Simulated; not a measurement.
# Tunnelling through a barrier: Zn/BeO/Zn

Runs of a Zn/BeO/Zn, by PBE; each point is a run of its own. The parts are Zn hcp (0001), BeO zinc blende (111) and Zn hcp (0001). To fit on one net, parts of the stack are strained in the plane by up to 1.5 %. Both spins are treated alike. The vertical scale is logarithmic.

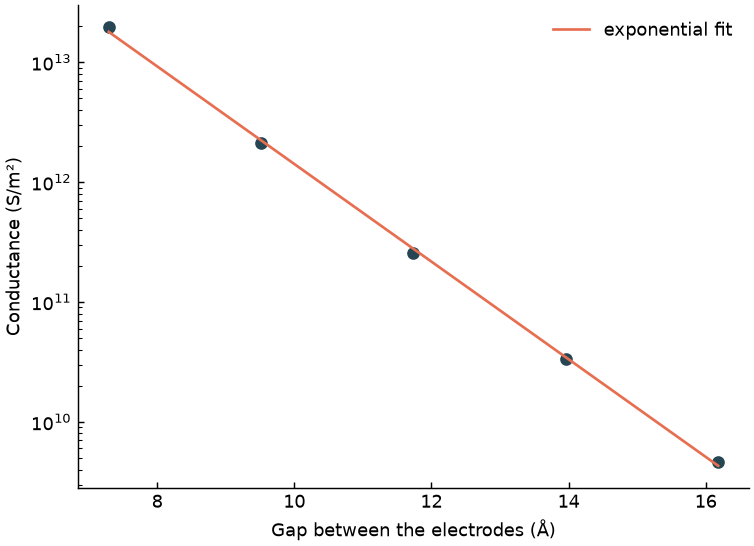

The conductance falls by a factor e for every 1.07 Å, which is a decay of β = 0.94 per Å.

| Gap between the electrodes (Å) | Conductance (S/m²) |
| --- | --- |
| 7.29 | 1.95 × 10¹³ |
| 9.52 | 2.10 × 10¹² |
| 11.74 | 2.57 × 10¹¹ |
| 13.96 | 3.37 × 10¹⁰ |
| 16.18 | 4.63 × 10⁹ |

Values given without a source come from calculations.

Wall times in the study that this comes from, which may hold more runs than are used here (SCF and transmission, PBE, k-mesh 12×12×1, cutoff 420 eV), all on 4 threads of Arm Neoverse V2, shared host:

| formula | atoms | wall time |
| --- | --- | --- |
| BeZn11O | 26 | 2.2 min |
| Be3Zn22O3 | 28 | 2.4 min |
| Be2Zn11O2 | 30 | 2.5 min |
| Be5Zn22O5 | 32 | 2.6 min |
| Be3Zn11O3 | 34 | 3 min |
